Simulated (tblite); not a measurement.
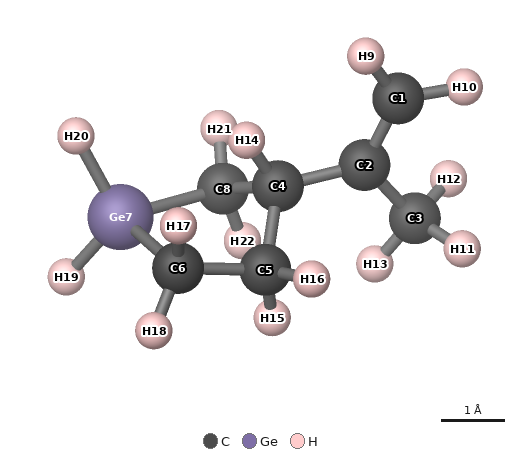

C₇H₁₄Ge, before the relaxation. Style: ball-and-stick. Shown from a free direction.

These are results of GFN2-xTB geometry optimisation, gas phase (tblite 0.8.0), not measurements.

```xyz
22

C    -2.2941    1.1531    0.5465
C    -1.5100    0.1311    0.2621
C    -2.1011   -1.2247    0.1040
C    -0.0691    0.3083    0.1293
C     0.4825   -0.0713   -1.2257
C     1.8489    0.5790   -1.3039
Ge    2.5039    0.1557    0.4857
C     0.7680   -0.5152    1.1401
H    -1.9442    2.1655    0.6887
H    -3.3763    0.9253    0.6336
H    -2.6988   -1.1792   -0.8482
H    -2.8039   -1.4275    0.9445
H    -1.3016   -1.9469    0.0241
H     0.2495    1.3628    0.3040
H     0.5513   -1.1838   -1.2514
H    -0.1821    0.3114   -2.0309
H     1.6927    1.6604   -1.4071
H     2.4877    0.1328   -2.0881
H     3.5736   -0.9318    0.5205
H     2.8791    1.4417    1.2684
H     0.5738   -0.2290    2.1744
H     0.6597   -1.5984    0.9283
```

> What does the optimiser find from here?

The energy falls by 56.3 kJ/mol in 120 geometry steps. H11 moves most after the best rigid fit: 0.76 Å. Largest moves by element: H 0.76 Å, C 0.34 Å, Ge 0.14 Å. Some distances before and after: C2–C4 1.458 → 1.506 Å, Ge7–H20 1.552 → 1.506 Å, C3–H11 1.125 → 1.090 Å, C1–H10 1.109 → 1.077 Å. Bond angles that change, for instance: C4–C8–Ge7 94.5° → 103.0°, H19–Ge7–H20 114.2° → 106.3°, H21–C8–H22 114.8° → 107.4°. Among other motions, torsion angles change about C2–C3 by about 40°. The run took 0.99 s on 1 thread of Arm Neoverse V1 (shared host).

Step by step:

```csv
step,"E − E(0), kJ/mol"
0,0.00
1,-15.78
2,-24.22
3,-29.99
4,-33.71
5,-35.95
6,-38.05
7,-40.34
8,-41.59
9,-42.57
10,-43.34
16,-46.25
22,-48.50
27,-49.83
33,-51.14
39,-52.25
45,-52.87
51,-53.16
56,-53.62
62,-54.34
68,-54.93
74,-55.43
79,-55.55
85,-55.78
91,-55.96
97,-56.02
103,-56.09
108,-56.19
114,-56.28
120,-56.32
```

The structure at the end:

```xyz
22

C    -2.4303    0.9949    0.8024
C    -1.5810    0.1071    0.3083
C    -2.0220   -1.2770   -0.0644
C    -0.1277    0.4522    0.1122
C     0.4293    0.0376   -1.2550
C     1.8906    0.4764   -1.3365
Ge    2.5855    0.0423    0.4698
C     0.7568   -0.1810    1.1977
H    -2.1243    1.9948    1.0612
H    -3.4682    0.7606    0.9701
H    -2.0318   -1.3898   -1.1484
H    -3.0247   -1.4714    0.3078
H    -1.3478   -2.0281    0.3432
H    -0.0226    1.5409    0.1908
H     0.3764   -1.0485   -1.3508
H    -0.1632    0.4814   -2.0583
H     1.9505    1.5516   -1.5118
H     2.4069   -0.0184   -2.1569
H     3.4322   -1.2014    0.5455
H     3.3959    1.1433    1.1010
H     0.5857    0.2922    2.1627
H     0.5233   -1.2404    1.3083
```

The end point in the same view:

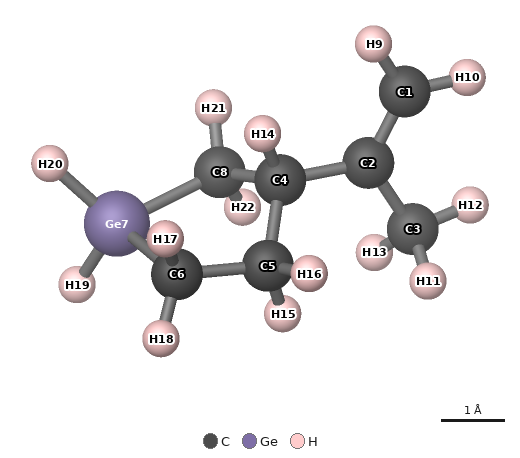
